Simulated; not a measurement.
**C2H8GaNSi (SMILES [GaH2][CH2]N1C[SiH2]1): density, localisation and related maps**

```xyz
13

Ga   -2.0606    0.5110    0.3424
C    -0.8537   -0.8289   -0.5139
N     0.5662   -0.6183   -0.4134
C     1.2456   -0.3684    0.8664
Si    1.7440    0.5915   -0.6176
H    -1.5064    1.8756    0.9011
H    -3.6107    0.2329    0.4020
H    -1.1105   -1.8273   -0.1345
H    -1.1353   -0.8533   -1.5750
H     1.8004   -1.2073    1.2852
H     0.6646    0.1756    1.6219
H     1.3636    2.0253   -0.6629
H     2.8928    0.2914   -1.5018
```

Geometry: PBE0-D4/def2-TZVP.

The calculation used an electronic-structure code, RKS PBE0-D4/def2-TZVPP.

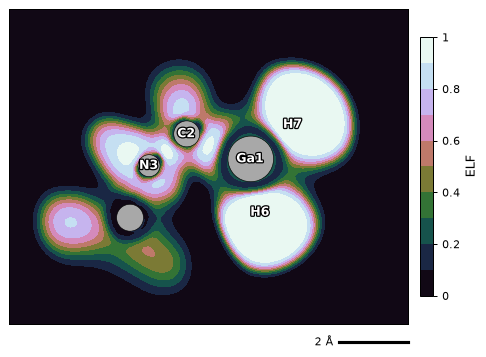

Figure 1. ELF on the plane of atoms H6, Ga1 and H7. Grey discs cover the atomic cores.

Question: Describe what can be read from this map.

Answer: The plane passes through Ga, C, N and H nuclei.
C–N (1.44 Å): the ELF peaks at about 0.95 between the atoms (a shared electron pair).
C–Ga (2.00 Å): the ELF peaks at about 0.95 in the valence shell of C, 0.7 Å from its nucleus, and is about 0.60 at the midpoint.
Ga–H (1.58 Å): the ELF climbs to about 1 towards the hydrogen.
The ELF also peaks beside N3, away from the bonds: lone-pair regions.

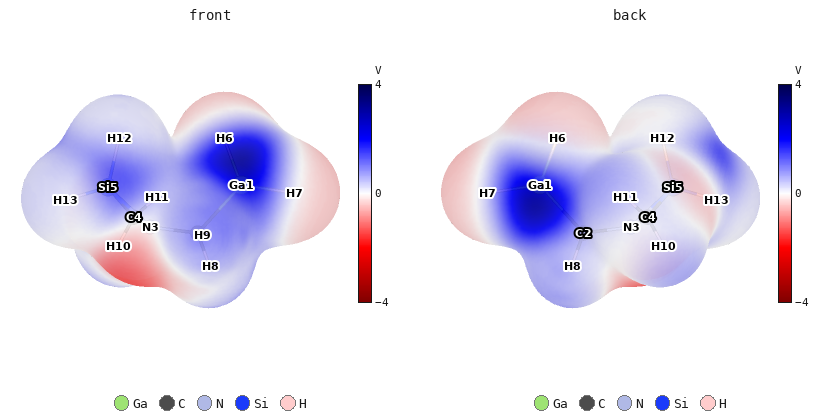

Figure 2. The molecular electrostatic potential painted on the density surface at 0.002 e/bohr³, seen from the front and from behind; red is negative and blue positive.

Question: Where is the surface potential most negative and most positive?

Answer: The most negative region (about −1.3 V) lies over N3, the most positive (about +2.9 V) over Ga1. N3 is a likely acceptor of a hydrogen bond.

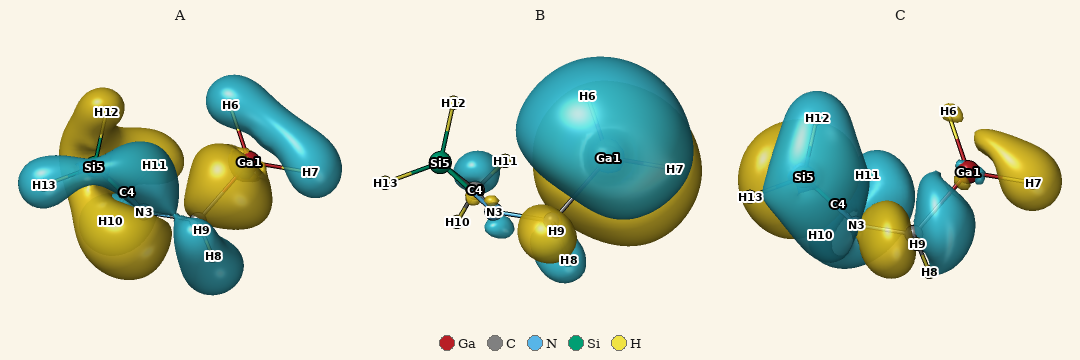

Figure 3. Three frontier orbitals at ±0.06 Å⁻³ᐟ² (yellow and cyan are the two phases), in no order.

Question: Which picture is the HOMO−1, the HOMO and the LUMO?

Answer: C is the HOMO−1 (−7.94 eV). It lies mainly on C4 (about 35 %), Si5 (about 30 %), N3 (about 15 %) and C2 (about 10 %). A is the HOMO (−5.89 eV). It lies mainly on N3 (about 40 %), C2 (about 15 %), Ga1 (about 10 %), Si5 (about 10 %) and C4 (about 10 %). B is the LUMO (−1.50 eV). By Hirshfeld shares it lies mainly on Ga1 (about 75 %).

Question: What is the HOMO–LUMO gap?

Answer: 4.39 eV between the orbital energies.

Run time: the PBE0-D4/def2-TZVPP single point behind this (13 atoms in its input) took 5.5 s of wall time on 4 threads of Arm Neoverse V1. Launch command: `dft run in.yaml --threads 4 --pin off --events-out ev --progress --plain --max-ram 10444MiB`. The host was shared, and the program was a development build.
